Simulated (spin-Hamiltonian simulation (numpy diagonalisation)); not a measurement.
# A spin-3/2 vacancy: a simulated EPR spectrum

This powder spectrum is simulated, not measured: a spin Hamiltonian for a vacancy with spin 3/2 with chosen parameters was diagonalised for many field directions at 9.8 GHz.

Parameters: spin S = 3/2; g = 2.0026; D = −26.5 MHz; A⊥(¹³C) = 51.2 MHz and A∥(¹³C) = 118 MHz for the 1.1 % of C atoms that are ¹³C; line width 0.8 mT from peak to peak.

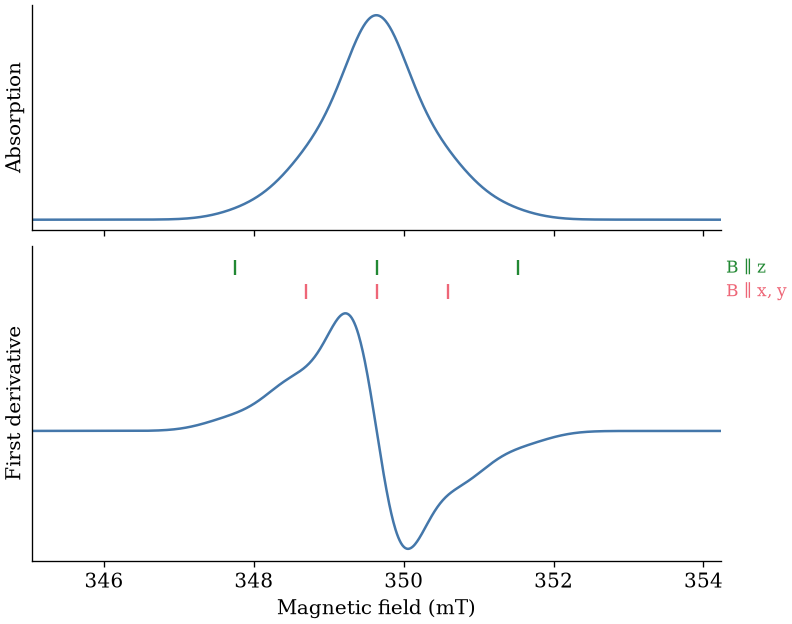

The marks above the curve show where single crystallites absorb with the field along the named axis, hyperfine splitting left out.

## Exercises

1. How does the size of D show in the marks for a field along z?

## Answers

1. The three marks are 1.9 mT apart. Their step is 2|D|/(g μ_B), so |D| = 26.5 MHz.
